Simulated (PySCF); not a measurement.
# C4H10O2SSi (SMILES CSC1CO[SiH2]OC1): what the fields show

```yaml
atoms:
  - { symbol: C, position_ang: [2.9444, -0.5135, -0.1588] }
  - { symbol: S, position_ang: [1.6913, 0.1720, -1.2831] }
  - { symbol: C, position_ang: [0.2638, 0.2436, -0.1494] }
  - { symbol: C, position_ang: [-0.4631, -1.0957, -0.1131] }
  - { symbol: O, position_ang: [-1.5322, -1.0802, 0.7886] }
  - { symbol: Si, position_ang: [-2.5230, 0.2131, 0.9218] }
  - { symbol: O, position_ang: [-1.7727, 1.4957, 0.2447] }
  - { symbol: C, position_ang: [-0.6747, 1.3536, -0.6090] }
  - { symbol: H, position_ang: [3.0775, 0.1568, 0.6854] }
  - { symbol: H, position_ang: [2.6434, -1.5019, 0.1747] }
  - { symbol: H, position_ang: [3.8646, -0.5794, -0.7292] }
  - { symbol: H, position_ang: [0.6341, 0.4843, 0.8512] }
  - { symbol: H, position_ang: [-0.8230, -1.3362, -1.1218] }
  - { symbol: H, position_ang: [0.2149, -1.8937, 0.2096] }
  - { symbol: H, position_ang: [-3.7553, -0.0546, 0.1867] }
  - { symbol: H, position_ang: [-2.6375, 0.4932, 2.3398] }
  - { symbol: H, position_ang: [-0.1434, 2.3113, -0.6209] }
  - { symbol: H, position_ang: [-1.0180, 1.1380, -1.6291] }
```

Geometry: GFN2-xTB.

The calculation used WP04/pcSseg-1, SCF density, in a cyclohexane solvent model, non-relativistic in PySCF.

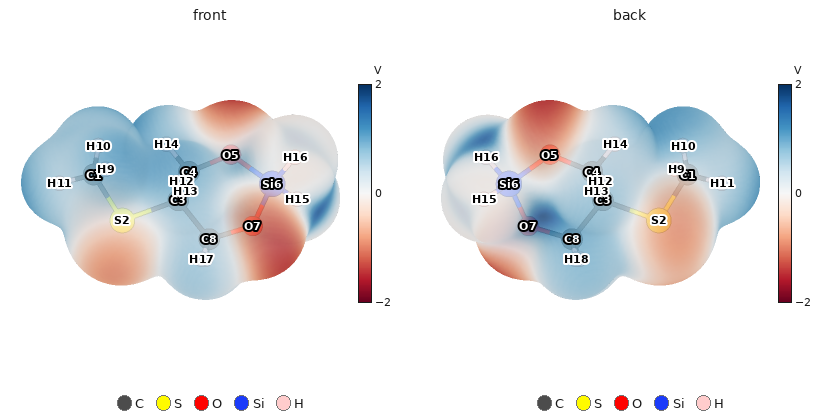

Figure 1. The electrostatic potential painted on the density surface at 0.002 e/bohr³, seen from the front and from behind; the colour scale runs from red (negative) to blue (positive).

Where is the surface potential most negative and most positive?

The most negative region (about −1.4 V) lies over O5 and O7, the most positive (about +1.6 V) over Si6.

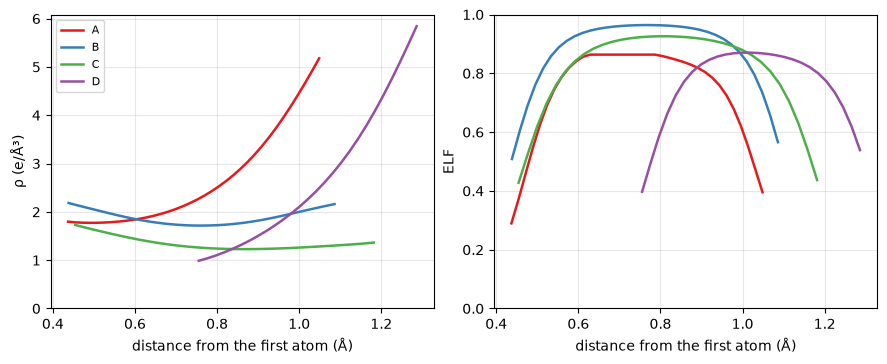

Figure 2. Total electron density and electron localisation function along straight lines between neighbouring atoms. The curves leave out the atomic cores.

Which curve belongs to which contact (C–C, C–O, C–S and Si–O)? The first atom named is at distance zero.

Curve A: C–O (1.40 Å): the density is about 2.1 e/Å³ at the midpoint, with its minimum of 1.8 e/Å³ about 0.5 Å from C; the ELF peaks at about 0.85 between the atoms (a shared but strongly polarised pair). Curve B: C–C (1.52 Å): ρ is about 1.7 e/Å³ halfway; the ELF peaks at about 0.95 between the atoms: a covalent bond. Curve C: C–S (1.82 Å): the density is about 1.2 e/Å³ at the midpoint; the ELF peaks at about 0.95 between the atoms, as expected for a covalent bond. Curve D: Si–O (1.63 Å): ρ is about 1.2 e/Å³ halfway; the ELF peaks at about 0.85 between the atoms (a polar covalent bond).

Cost: the WP04/pcSseg-1 NMR shielding run behind this (18 atoms in its input) took 48 s of wall time on one thread of Arm Neoverse V1, with a peak memory of 1.1 GiB. The host was shared with other jobs.
